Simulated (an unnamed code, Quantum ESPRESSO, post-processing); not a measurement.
# 2H-WTe2, layer by layer, part 9 of 9

Wanted: polarisability and band edges of 2H-WTe2, layer by layer.

Quantum ESPRESSO 7.5; plane-wave DFT, PBE, GBRV ultrasoft pseudopotentials; geometry by the unnamed code with PAW datasets.

So far. Step 14 (Bands along a path, 2 layers: no field): Along this path the valence top lies at K and the conduction bottom between K and Γ. The valence levels at K and Γ lie only 0.01 eV apart, so strain, functional or spin-orbit coupling can change their order; in real monolayers of this family spin-orbit coupling lifts K. Step 20 (Potential by pp.x, 3 layers): The slope in the vacuum is 0.100 eV/Å for an applied 0.10 V/Å, as it should be.

**21. Bands along a path, 3 layers: no field**

File n3.f0.bands.in:

```
&control
  prefix = 'n3.f0.bands'
  outdir = './out'
  pseudo_dir = './pseudo'
  calculation = 'bands'
  tefield = .true.
  dipfield = .true.
/
&system
  ibrav = 0
  nat = 9
  ntyp = 2
  ecutwfc = 40
  ecutrho = 200
  occupations = 'smearing'
  smearing = 'fd'
  degauss = 0.004
  edir = 3
  emaxpos = 0.97
  eopreg = 0.04
  eamp = 0.0
  nbnd = 43
/
&electrons
  conv_thr = 1e-07
  mixing_beta = 0.4
  electron_maxstep = 120
  mixing_mode = 'local-TF'
/
ATOMIC_SPECIES
  Te  127.6000  te_pbe_v1.uspp.F.UPF
  W   183.8400  w_pbe_v1.2.uspp.F.UPF
CELL_PARAMETERS angstrom
  3.50280884306835 -0.00000000000000 -0.00000000000000
  -1.75140442153417 3.03352144269797 -0.00000000000000
  -0.00000000000000 -0.00000000000000 35.55089553130000
ATOMIC_POSITIONS crystal
  Te  0.333333333333 0.666666666667 0.255424633085
  W   0.000000000000 -0.000000000000 0.306770504368
  Te  0.333333333333 0.666666666667 0.358158565065
  Te  0.000000000000 -0.000000000000 0.448668026801
  W   0.333333333333 0.666666666667 0.500002495756
  Te  -0.000000000000 -0.000000000000 0.551336971738
  Te  0.333333333333 0.666666666667 0.641838915650
  W   -0.000000000000 -0.000000000000 0.693226986578
  Te  0.333333333333 0.666666666667 0.744572900961
K_POINTS crystal_b
4
  0.0000000000 0.0000000000 0.0000000000 12
  0.5000000000 0.0000000000 0.0000000000 12
  0.3333333333 0.3333333333 0.0000000000 12
  0.0000000000 0.0000000000 0.0000000000 1
```

On the command line:

```bash
$ cp -r out/n3.f0.save out/n3.f0.bands.save
$ cp out/n3.f0.xml out/n3.f0.bands.xml
$ OMP_NUM_THREADS=1 mpirun -n 4 pw.x -nk 4 -in n3.f0.bands.in > n3.f0.bands.out
```

The log of the run:

```text
[banner, memory and clock lines left out]
Program PWSCF v.7.5 starts

          URL

     Presently no symmetry can be used with electric field

     Atomic positions and unit cell read from directory:
     ./out/n3.f0.bands.save/

     G-vector sticks info

     bravais-lattice index     =            0
     lattice parameter (alat)  =       6.6193  a.u.
     unit-cell volume          =    2549.2396 (a.u.)^3
     number of atoms/cell      =            9
     number of atomic types    =            2
     number of electrons       =        78.00
     number of Kohn-Sham states=           43
     kinetic-energy cutoff     =      40.0000  Ry
     charge density cutoff     =     200.0000  Ry
     Exchange-correlation= SLA  PW   PBE  PBE
                           (   1   4   3   4   0   0   0)

     celldm(1)=   6.619349  celldm(2)=   0.000000  celldm(3)=   0.000000
     celldm(4)=   0.000000  celldm(5)=   0.000000  celldm(6)=   0.000000

     crystal axes: (cart. coord. in units of alat)
               a(1) = (   1.000000  -0.000000  -0.000000 )
               a(2) = (  -0.500000   0.866025  -0.000000 )
               a(3) = (  -0.000000  -0.000000  10.149254 )

     reciprocal axes: (cart. coord. in units 2 pi/alat)
               b(1) = (  1.000000  0.577350  0.000000 )
               b(2) = (  0.000000  1.154701  0.000000 )
               b(3) = (  0.000000  0.000000  0.098529 )

     PseudoPot. # 1 for Te read from file:
     ./pseudo/te_pbe_v1.uspp.F.UPF
     Pseudo is Ultrasoft + core correction, Zval =  6.0
     Generated by new atomic code, or converted to UPF format
     Using radial grid of  891 points,  5 beta functions with:
                l(1) =   0
                l(2) =   0
                l(3) =   1
                l(4) =   1
                l(5) =   2
     Q(r) pseudized with  6 coefficients,  rinner =    1.800   1.800   1.800
                                                       1.800   1.800

     PseudoPot. # 2 for W  read from file:
     ./pseudo/w_pbe_v1.2.uspp.F.UPF
     Pseudo is Ultrasoft + core correction, Zval = 14.0
     Generated by new atomic code, or converted to UPF format
     Using radial grid of  923 points,  8 beta functions with:
                l(1) =   0
                l(2) =   0
                l(3) =   0
                l(4) =   1
                l(5) =   1
                l(6) =   2
                l(7) =   2
                l(8) =   3
     Q(r) pseudized with  6 coefficients,  rinner =    1.350   1.350   1.350
                                                       1.350   1.350   1.350
                                                       1.350

     atomic species   valence    mass     pseudopotential
     Te                6.00   127.60000     Te( 1.00)
     W                14.00   183.84000     W ( 1.00)

     No symmetry found

   Cartesian axes

     site n.     atom                  positions (alat units)
         1        Te     tau(   1) = (  -0.0000000   0.5773503   2.5923694  )
         2        W      tau(   2) = (   0.0000000  -0.0000000   3.1134917  )
         3        Te     tau(   3) = (  -0.0000000   0.5773503   3.6350421  )
         4        Te     tau(   4) = (   0.0000000  -0.0000000   4.5536456  )
         5        W      tau(   5) = (  -0.0000000   0.5773503   5.0746522  )
         6        Te     tau(   6) = (   0.0000000   0.0000000   5.5956588  )
         7        Te     tau(   7) = (  -0.0000000   0.5773503   6.5141860  )
         8        W      tau(   8) = (   0.0000000   0.0000000   7.0357365  )
         9        Te     tau(   9) = (  -0.0000000   0.5773503   7.5568593  )

     number of k points=    37  Fermi-Dirac smearing, width (Ry)=  0.0040
                       cart. coord. in units 2pi/alat
        k(    1) = (   0.0000000   0.0000000   0.0000000), wk =   0.0540541
        k(    2) = (   0.0416667   0.0240563   0.0000000), wk =   0.0540541
        k(    3) = (   0.0833333   0.0481125   0.0000000), wk =   0.0540541
        k(    4) = (   0.1250000   0.0721688   0.0000000), wk =   0.0540541
        k(    5) = (   0.1666667   0.0962250   0.0000000), wk =   0.0540541
        k(    6) = (   0.2083333   0.1202813   0.0000000), wk =   0.0540541
        k(    7) = (   0.2500000   0.1443376   0.0000000), wk =   0.0540541
        k(    8) = (   0.2916667   0.1683938   0.0000000), wk =   0.0540541
        k(    9) = (   0.3333333   0.1924501   0.0000000), wk =   0.0540541
        k(   10) = (   0.3750000   0.2165064   0.0000000), wk =   0.0540541
        k(   11) = (   0.4166667   0.2405626   0.0000000), wk =   0.0540541
        k(   12) = (   0.4583333   0.2646189   0.0000000), wk =   0.0540541
        k(   13) = (   0.5000000   0.2886751   0.0000000), wk =   0.0540541
        k(   14) = (   0.4861111   0.3127314   0.0000000), wk =   0.0540541
        k(   15) = (   0.4722222   0.3367877   0.0000000), wk =   0.0540541
        k(   16) = (   0.4583333   0.3608439   0.0000000), wk =   0.0540541
        k(   17) = (   0.4444444   0.3849002   0.0000000), wk =   0.0540541
        k(   18) = (   0.4305556   0.4089564   0.0000000), wk =   0.0540541
        k(   19) = (   0.4166667   0.4330127   0.0000000), wk =   0.0540541
        k(   20) = (   0.4027778   0.4570690   0.0000000), wk =   0.0540541
        k(   21) = (   0.3888889   0.4811252   0.0000000), wk =   0.0540541
        k(   22) = (   0.3750000   0.5051815   0.0000000), wk =   0.0540541
        k(   23) = (   0.3611111   0.5292377   0.0000000), wk =   0.0540541
        k(   24) = (   0.3472222   0.5532940   0.0000000), wk =   0.0540541
        k(   25) = (   0.3333333   0.5773503   0.0000000), wk =   0.0540541
        k(   26) = (   0.3055556   0.5292377   0.0000000), wk =   0.0540541
        k(   27) = (   0.2777778   0.4811252   0.0000000), wk =   0.0540541
        k(   28) = (   0.2500000   0.4330127   0.0000000), wk =   0.0540541
        k(   29) = (   0.2222222   0.3849002   0.0000000), wk =   0.0540541
        k(   30) = (   0.1944444   0.3367877   0.0000000), wk =   0.0540541
        k(   31) = (   0.1666667   0.2886751   0.0000000), wk =   0.0540541
        k(   32) = (   0.1388889   0.2405626   0.0000000), wk =   0.0540541
        k(   33) = (   0.1111111   0.1924501   0.0000000), wk =   0.0540541
        k(   34) = (   0.0833333   0.1443376   0.0000000), wk =   0.0540541
        k(   35) = (   0.0555556   0.0962250   0.0000000), wk =   0.0540541
        k(   36) = (   0.0277778   0.0481125   0.0000000), wk =   0.0540541
        k(   37) = (   0.0000000   0.0000000   0.0000000), wk =   0.0540541

     Dense  grid:   121593 G-vectors     FFT dimensions: (  30,  30, 320)

     Smooth grid:    87181 G-vectors     FFT dimensions: (  27,  27, 288)

[...]
5.9692   5.9950   6.1584

          k = 0.3889 0.4811 0.0000 ( 10876 PWs)   bands (ev):

   -69.6300 -69.6274 -69.6269 -33.8886 -33.8831 -33.8825 -33.8467 -33.8412
   -33.8407 -33.8401 -33.8392 -33.8387  -6.4611  -6.4029  -6.3632  -6.2030
    -6.1446  -6.1248  -1.3458  -1.2294  -1.1607  -0.6627  -0.5834  -0.5406
     0.4314   0.5609   0.6899   0.8858   0.9248   1.0434   1.2885   1.4547
     1.4896   2.3108   2.3303   2.5178   3.9659   4.1250   4.2611   5.8420
     5.8629   5.8828   6.0039

          k = 0.3750 0.5052 0.0000 ( 10888 PWs)   bands (ev):

   -69.6300 -69.6274 -69.6269 -33.8850 -33.8795 -33.8789 -33.8524 -33.8469
   -33.8464 -33.8398 -33.8389 -33.8383  -6.4083  -6.3562  -6.3266  -6.1684
    -6.1161  -6.1018  -1.2051  -1.1022  -1.0535  -0.6712  -0.5763  -0.5112
     0.4098   0.4419   0.4684   0.6816   0.7808   0.9520   1.1444   1.3786
     1.4227   2.3143   2.3206   2.4897   4.0381   4.1866   4.3228   5.7489
     5.7561   5.7709   5.8837

          k = 0.3611 0.5292 0.0000 ( 10894 PWs)   bands (ev):

   -69.6299 -69.6273 -69.6268 -33.8813 -33.8757 -33.8752 -33.8578 -33.8523
   -33.8517 -33.8396 -33.8387 -33.8382  -6.3614  -6.3164  -6.2984  -6.1389
    -6.0928  -6.0845  -1.0670  -0.9820  -0.9590  -0.6864  -0.5800  -0.4929
     0.2009   0.3176   0.3510   0.5685   0.6660   0.8859   1.0851   1.3458
     1.3903   2.2984   2.3313   2.4579   4.1079   4.2475   4.3846   5.6584
     5.6642   5.6727   5.7957

          k = 0.3472 0.5533 0.0000 ( 10892 PWs)   bands (ev):

   -69.6299 -69.6273 -69.6268 -33.8780 -33.8725 -33.8719 -33.8621 -33.8566
   -33.8561 -33.8394 -33.8385 -33.8380  -6.3256  -6.2883  -6.2821  -6.1179
    -6.0772  -6.0744  -0.9551  -0.8929  -0.8887  -0.7040  -0.5920  -0.4866
     0.0260   0.1770   0.2709   0.5283   0.6135   0.8454   1.0693   1.3339
     1.3743   2.2859   2.3424   2.4290   4.1607   4.2953   4.4346   5.5900
     5.5993   5.6019   5.7426

          k = 0.3333 0.5774 0.0000 ( 10896 PWs)   bands (ev):

   -69.6299 -69.6273 -69.6268 -33.8764 -33.8709 -33.8703 -33.8641 -33.8586
   -33.8580 -33.8395 -33.8386 -33.8380  -6.3103  -6.2781  -6.2776  -6.1097
    -6.0716  -6.0712  -0.9126  -0.8673  -0.8524  -0.7137  -0.6005  -0.4866
    -0.0393   0.1229   0.2348   0.5195   0.6023   0.8318   1.0676   1.3315
     1.3693   2.2808   2.3484   2.4155   4.1809   4.3143   4.4550   5.5642
     5.5747   5.5752   5.7252

          k = 0.3056 0.5292 0.0000 ( 10889 PWs)   bands (ev):

   -69.6300 -69.6274 -69.6268 -33.8803 -33.8747 -33.8742 -33.8585 -33.8529
   -33.8524 -33.8397 -33.8387 -33.8382  -6.3775  -6.3288  -6.3045  -6.1475
    -6.0975  -6.0854  -0.9923  -0.9480  -0.9349  -0.6714  -0.5611  -0.4668
     0.1736   0.2986   0.3622   0.5314   0.6153   0.8810   1.0623   1.3351
     1.3881   2.3088   2.3427   2.4648   4.1061   4.2375   4.3673   5.6499
     5.6643   5.6910   5.7898

          k = 0.2778 0.4811 0.0000 ( 10867 PWs)   bands (ev):

   -69.6301 -69.6275 -69.6270 -33.8837 -33.8781 -33.8776 -33.8491 -33.8436
   -33.8431 -33.8405 -33.8395 -33.8390  -6.5598  -6.4891  -6.4263  -6.2595
    -6.1817  -6.1445  -1.0391  -0.9973  -0.9830  -0.5389  -0.4391  -0.3652
     0.4924   0.5172   0.6030   0.6661   0.6876   0.9931   1.0792   1.3500
     1.4383   2.3932   2.4053   2.5726   3.9604   4.0773   4.1792   5.7367
     5.8074   5.9677   5.9706

          k = 0.2500 0.4330 0.0000 ( 10909 PWs)   bands (ev):

   -69.6304 -69.6278 -69.6273 -33.8836 -33.8781 -33.8775 -33.8422 -33.8412
   -33.8407 -33.8394 -33.8340 -33.8334  -6.8365  -6.7454  -6.6513  -6.4376
    -6.3257  -6.2605  -0.9376  -0.8974  -0.8794  -0.3054  -0.2161  -0.1468
     0.3980   0.4637   0.7542   0.9211   1.0905   1.2315   1.2386   1.4211
     1.5413   2.5384   2.5698   2.7139   3.8499   3.9436   4.0146   5.6051
     5.8354   6.1481   6.2090

          k = 0.2222 0.3849 0.0000 ( 10899 PWs)   bands (ev):

   -69.6308 -69.6282 -69.6277 -33.8787 -33.8731 -33.8726 -33.8444 -33.8435
   -33.8429 -33.8299 -33.8245 -33.8239  -7.1752  -7.0671  -6.9521  -6.6627
    -6.5179  -6.4249  -0.7160  -0.6480  -0.6308  -0.0387   0.0067   0.1833
     0.2840   0.4340   0.7083   0.9700   1.3256   1.4748   1.6565   1.7288
     1.8047   2.7653   2.7775   2.8693   3.8000   3.8734   3.9247   5.3850
     5.6831   6.0863   6.2612

          k = 0.1944 0.3368 0.0000 ( 10889 PWs)   bands (ev):

   -69.6313 -69.6287 -69.6282 -33.8693 -33.8638 -33.8633 -33.8473 -33.8463
   -33.8458 -33.8211 -33.8157 -33.8151  -7.5395  -7.4187  -7.2915  -6.9107
    -6.7375  -6.6192  -0.6007  -0.3364  -0.2696   0.0280   0.0296   0.4145
     0.5459   0.6867   0.7405   1.0797   1.4381   1.6434   2.1420   2.1724
     2.1824   2.9880   2.9910   3.0554   3.7602   3.8258   3.8717   5.2743
     5.5685   5.9155   6.2788

          k = 0.1667 0.2887 0.0000 ( 10879 PWs)   bands (ev):

   -69.6319 -69.6293 -69.6288 -33.8564 -33.8509 -33.8506 -33.8503 -33.8496
   -33.8490 -33.8133 -33.8078 -33.8073  -7.8988  -7.7694  -7.6355  -7.1595
    -6.9633  -6.8234  -0.8247  -0.4121   0.1007   0.2896   0.3169   0.3772
     0.7970   1.1328   1.1649   1.4084   1.6298   1.8622   2.5427   2.5766
     2.5776   3.1119   3.1622   3.3093   3.6710   3.7478   3.7901   5.3712
     5.6428   5.9534   6.2327

          k = 0.1389 0.2406 0.0000 ( 10883 PWs)   bands (ev):

   -69.6325 -69.6299 -69.6294 -33.8540 -33.8530 -33.8525 -33.8416 -33.8361
   -33.8355 -33.8065 -33.8010 -33.8005  -8.2303  -8.0954  -7.9584  -7.3920
    -7.1777  -7.0201  -1.1443  -0.6886  -0.1175   0.7516   0.8015   0.8406
     0.9442   1.4639   1.6538   1.9118   2.0023   2.1658   2.8272   2.8471
     2.8543   3.1968   3.2728   3.4859   3.5712   3.7285   3.7335   5.6511
     5.8871   6.1566   6.3332

          k = 0.1111 0.1925 0.0000 ( 10927 PWs)   bands (ev):

   -69.6331 -69.6305 -69.6300 -33.8573 -33.8563 -33.8557 -33.8265 -33.8210
   -33.8205 -33.8009 -33.7955 -33.7950  -8.5183  -8.3800  -8.2420  -7.5956
    -7.3675  -7.1958  -1.4495  -0.9699  -0.3956   1.0472   1.2753   1.3217
     1.3396   1.6909   2.0683   2.4377   2.4869   2.5663   2.8814   2.9055
     2.9069   3.2636   3.3127   3.5283   3.5555   3.8629   3.9220   6.0416
     6.2157   6.4016   6.4935

          k = 0.0833 0.1443 0.0000 ( 10959 PWs)   bands (ev):

   -69.6336 -69.6310 -69.6305 -33.8603 -33.8593 -33.8587 -33.8125 -33.8070
   -33.8065 -33.7966 -33.7912 -33.7906  -8.7518  -8.6116  -8.4735  -7.7615
    -7.5232  -7.3410  -1.7071  -1.2137  -0.6399   1.1405   1.7605   1.8017
     1.8110   1.8826   2.4179   2.7748   2.7966   2.8064   2.9031   2.9410
     2.9753   3.3313   3.3379   3.5518   3.5783   4.1118   4.1465   6.5193
     6.6126   6.6973   6.7210

          k = 0.0556 0.0962 0.0000 ( 10971 PWs)   bands (ev):

   -69.6340 -69.6314 -69.6309 -33.8626 -33.8615 -33.8610 -33.8010 -33.7956
   -33.7950 -33.7935 -33.7881 -33.7875  -8.9234  -8.7822  -8.6444  -7.8837
    -7.6385  -7.4489  -1.9007  -1.3993  -0.8272   1.2088   2.0093   2.1834
     2.2034   2.2099   2.6619   2.6836   2.6873   2.7308   3.2279   3.2609
     3.2832   3.3770   3.4060   3.5438   3.5743   4.2842   4.3207   7.0309
     7.0360   7.0471   7.0525

          k = 0.0278 0.0481 0.0000 ( 10977 PWs)   bands (ev):

   -69.6343 -69.6317 -69.6312 -33.8640 -33.8630 -33.8625 -33.7935 -33.7916
   -33.7881 -33.7876 -33.7861 -33.7856  -9.0283  -8.8866  -8.7490  -7.9584
    -7.7092  -7.5153  -2.0203  -1.5149  -0.9444   1.2498   2.1021   2.4546
     2.4752   2.4784   2.5803   2.6011   2.6039   2.9818   3.4130   3.4309
     3.4463   3.4589   3.4698   3.5160   3.5435   4.3138   4.4352   7.2872
     7.3212   7.3695   7.4286

          k = 0.0000 0.0000 0.0000 ( 10983 PWs)   bands (ev):

   -69.6344 -69.6318 -69.6313 -33.8647 -33.8637 -33.8630 -33.7909 -33.7909
   -33.7855 -33.7855 -33.7849 -33.7849  -9.0635  -8.9217  -8.7842  -7.9836
    -7.7330  -7.5376  -2.0607  -1.5541  -0.9842   1.2633   2.1325   2.5514
     2.5514   2.5721   2.5721   2.5745   2.5745   3.0906   3.4707   3.4707
     3.4847   3.5022   3.5022   3.5168   3.5168   4.3053   4.4683   7.4152
     7.4152   7.4540   7.4540

     XML data file, pseudopotentials, collected wavefunctions

[key lines of the parts left out:]
Dipole field         -0.0000 Ry au,
```

Numbers from this step:

```
dipole along the normal              : -2.08e-5 e·Å
valence top, on the run's zero       : 4.468 eV
conduction bottom, on the run's zero : 5.274 eV
gap by band count                    : 0.8060 eV
```

Band numbers count within the set of bands kept for display. Electronic bands along the path, in eV, zero at the highest filled level of the SCF mesh; v1 is the highest filled band, c1 the lowest empty one:

| point | v4 | v3 | v2 | v1 | c1 | c2 | c3 | c4 |
| --- | --- | --- | --- | --- | --- | --- | --- | --- |
| Γ | -0.95 | -0.95 | -0.16 | 0.00 | 2.95 | 2.95 | 2.99 | 2.99 |
| M | -1.15 | -0.74 | -0.59 | -0.47 | 1.73 | 1.76 | 1.78 | 1.79 |
| K | -2.05 | -0.29 | -0.15 | -0.01 | 1.10 | 1.11 | 1.11 | 1.26 |
| Γ | -0.95 | -0.95 | -0.16 | 0.00 | 2.95 | 2.95 | 2.99 | 2.99 |

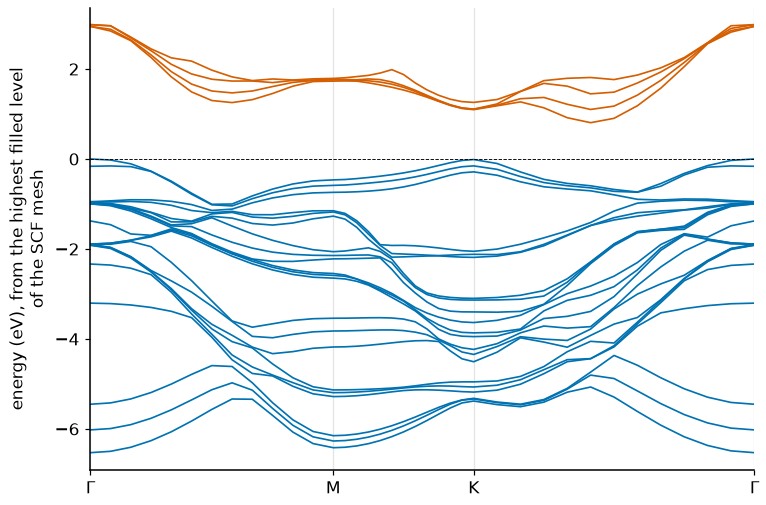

Electronic bands along the path; lines of filled and empty bands in two colours.

Along this path the valence top lies at Γ and the conduction bottom between K and Γ. The valence levels at Γ and K lie only 0.01 eV apart, so strain, functional or spin-orbit coupling can change their order; in real monolayers of this family spin-orbit coupling lifts K.

**22. Polarisability from the dipole between 0 and 0.1 V/A, 3 layers**

Numbers from this step:

```
polarisability a cell      : 16.03 Å³
sheet polarisability 4πα/A : 18.96 Å
```

Table of change of the potential energy, second field less first by z:

| z (Å) | change of the potential energy, second field less first (eV) |
| --- | --- |
| 0.0 | -0.415 |
| 2.5 | -0.580 |
| 5.0 | -0.330 |
| 7.5 | -0.103 |
| 10.0 | -0.0617 |
| 12.5 | -0.0538 |
| 15.0 | -0.0134 |
| 17.5 | -0.00126 |
| 20.0 | 0.00665 |
| 22.5 | 0.0507 |
| 25.0 | 0.0585 |
| 27.5 | 0.0767 |
| 30.0 | 0.276 |
| 32.5 | 0.525 |
| 35.0 | 0.173 |

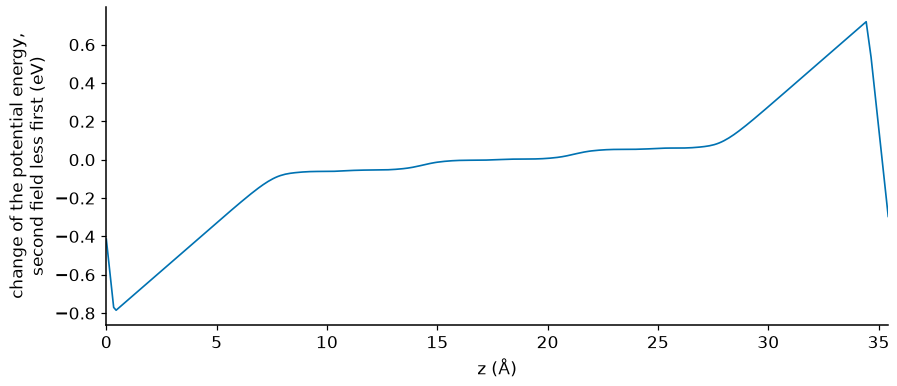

Change of the potential energy, second field less first, plotted against z.

**23. The series side by side**

All levels:

| level | sheet polarisability (Å) | gap without a field (eV) | vacuum over the valence top of the mesh (eV) |
| --- | --- | --- | --- |
| 1 layer | 6.298 | 1.055 | 4.643 |
| 2 layers | 12.65 | 0.933 | 4.539 |
| 3 layers | 18.96 | 0.806 | 4.496 |

**24. The arithmetic**

From 2 to 3 layers, over the growth of the distance between the outermost mean planes: (18.957 − 12.647) Å / 6.870 Å = 0.919 = 1 − 1/ε, so ε = 12.3.

**25. Outcome**

```json
{
 "4πα/A of 1 layer": "6.30 Å",
 "gap along the path, 1 layer": "1.06 eV",
 "Kohn-Sham ionisation potential, 1 layer": "4.64 eV",
 "4πα/A of 2 layers": "12.65 Å",
 "gap along the path, 2 layers": "0.93 eV",
 "Kohn-Sham ionisation potential, 2 layers": "4.54 eV",
 "4πα/A of 3 layers": "18.96 Å",
 "gap along the path, 3 layers": "0.81 eV",
 "Kohn-Sham ionisation potential, 3 layers": "4.50 eV"
}
```

In words: The sheet polarisability 4πα/A grows as 6.30, 12.65 and 18.96 Å for 1, 2 and 3 layers (PBE, GBRV ultrasoft). The last layer adds 6.87 Å between the outermost mean planes and 6.31 Å of 4πα/A; 1 − 1/ε = 0.919 gives ε = 12.3 along the normal for the stacked crystal at this spacing. The gap runs 1.06, 0.93 and 0.81 eV, falling with each layer as bands that reach between the layers split. The single layer was relaxed under plain PBE (a = 3.558 Å), the stacks with a dispersion correction (a = 3.505 Å for two layers), so the first step mixes stacking with a strain of -1.5 %. The nearest atoms of neighbouring layers lie 3.80 Å apart. With 1 − 1/ε so near one, ε is touchy: 0.1 Å more spacing would give ε = 10.6. On the path the edges lie as follows: K to K for 1, K to between K and Γ for 2 and Γ to between K and Γ for 3 (valence top to conduction bottom, by number of layers). One stacking was chosen. The ions are clamped in the field. Semilocal gaps are too small and shrink less with thickness than quasiparticle gaps, which also feel the screening by neighbours. Spin-orbit coupling is left out; depending on the atoms that carry the levels of interest, it can split and shift them by tenths of an eV to an eV or more.

[Logs are printed without paths, hosts, clocks, repeated set-up lines and the standing remarks that a program may print on its own settings, such as how far it seeks lower states.]

[Hosts, paths, dates, database ids (printed as entryN), source tags and the programs' standing remarks are cut or masked in the printed files.]

[Maps of the electrostatic potential energy from the unnamed code leave out the sawtooth potential of an applied field or a dipole correction, so their vacuum need not be flat; planar profiles and work functions include it.]
